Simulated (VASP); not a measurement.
# Germanene and its bilayer

Aim: relax germanene, place its levels against the vacuum, then find how two sheets stack and bind.

Program: VASP 6.6.1. Level of theory: optB86b-vdW; plane waves and PAW (Ge), in the first sound run; inputs show where later runs differ. Results are calculated unless marked as measured.

### Step 1. The structure

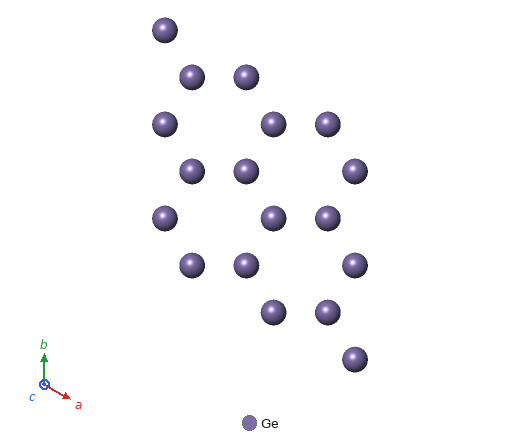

The cell as given, from above (germanium purple). 3×3×1 cells are drawn.

The cell holds 2 atoms: 2 Ge. Its edges and angles: a = 4.060 Å, b = 4.060 Å, c = 22.000 Å, α = 90.0°, β = 90.0°, γ = 120.0°. Vacuum lies along c.

### Step 2. Relaxing the monolayer

The sheet's cell relaxes in its plane with the atoms, while the vacuum is kept.

The input, INCAR:

```
SYSTEM = Ge
PREC = Normal
ENCUT = 350
EDIFF = 1E-06
NELM = 120
ISMEAR = 0
SIGMA = 0.03
LREAL = .FALSE.
ALGO = Normal
GGA = MK
AGGAC = 0
LUSE_VDW = .TRUE.
PARAM1 = 0.1234
PARAM2 = 1
LASPH = .TRUE.
NBANDS = 10
LORBIT = 11
LWAVE = .FALSE.
LCHARG = .FALSE.
KPAR = 4
IBRION = 2
NSW = 50
ISIF = 3
EDIFFG = -0.015
POTIM = 0.4
IDIPOL = 3
LDIPOL = .TRUE.
DIPOL = 0.5 0.5 0.5
LATTICE_CONSTRAINTS = .TRUE. .TRUE. .FALSE.
```

The input, POSCAR:

```
Ge
1.0
    4.0600000000      0.0000000000      0.0000000000
   -2.0300000000      3.5160631394      0.0000000000
    0.0000000000      0.0000000000     22.0000000000
Ge
2
Direct
    0.3333333333      0.6666666667      0.4843181818
    0.6666666667      0.3333333333      0.5156818182
```

The input, KPOINTS:

```
Automatic mesh
0
Gamma
9 9 1
0 0 0
```

PAW data sets: Ge (PBE family, release 64).

Command:

```bash
$ mpirun -np 4 vasp_std
```

Then come: A second relaxation; vacuum level and density of states; the slab in a field, field -0.1; the slab in a field, field 0.1; with spin-orbit coupling; A rigid stacking; relaxing the bilayer; levels and bands of the bilayer; putting the energies together.

Before running: what should come out for the interlayer gap?

The monolayer relaxes to a = 4.046 Å and has no gap (0.03 eV with spin-orbit coupling). The work function is 4.58 eV at both faces. Of 5 rigid stackings the lowest has the upper sheet in the same orientation and shifted by (0.33, 0.67) in cell vectors, and the highest lies 22.1 meV/Å² above it. Relaxed, the sheets lie 2.66 Å apart and bind by 52.6 meV/Å². So short a gap and so strong a binding mean chemical bonds between the sheets, not a van der Waals contact. All runs are without spin polarisation.

* lattice a: 4.05 Å
* monolayer gap: 0 eV
* gap with spin orbit: 0.0251 eV
* binding energy: -52.6 meV/Å²
* interlayer gap: 2.66 Å
* bilayer gap: 0 eV
* polarisability per area of the slab or monolayer: 0.279 Å

The bilayer keeps the monolayer's lattice, and only high-symmetry stackings were tried. Levels against the vacuum, binding and the bilayer's gap are without spin-orbit coupling. The smallest cell can't hold a superstructure such as a charge-density wave.

Wall times in the study that this comes from, which may hold more runs than are used here (VASP, Ge, k-mesh 9×9×1, cutoff 350 eV), all on 4 MPI ranks of Intel Xeon 6975P-C (Granite Rapids), shared host:

| run | level | atoms | runs | wall time |
| --- | --- | --- | --- | --- |
| cell relaxation | optB86b-vdW | 2 | 2 | 57 s to 2.3 min each |
| SCF and bands | optB86b-vdW | 2 | 1 | 22 s |
| SCF | optB86b-vdW | 2 | 2 | 62 to 63 s each |
| SCF and bands | optB86b-vdW, spin-orbit | 2 | 1 | 2.7 min |
| SCF | optB86b-vdW | 4 | 5 | 36 to 60 s each |
| relaxation of atoms | optB86b-vdW | 4 | 1 | 6.2 min |
| SCF and bands | optB86b-vdW | 4 | 1 | 59 s |

[Lines on the potential files, build, host, timing and source positions are cut from VASP's logs without a mark.]

[Logs are printed without paths, hosts, clocks, repeated set-up lines and the standing remarks that a program may print on its own settings, such as how far it seeks lower states.]

[Hosts, paths, dates, database ids (printed as entryN), source tags and the programs' standing remarks are cut or masked in the printed files.]

[Runs that stopped without an error message from VASP are left out.]

[In band tables of VASP the shares of atoms and orbitals are scaled to a sum of 1 inside the atoms' spheres.]
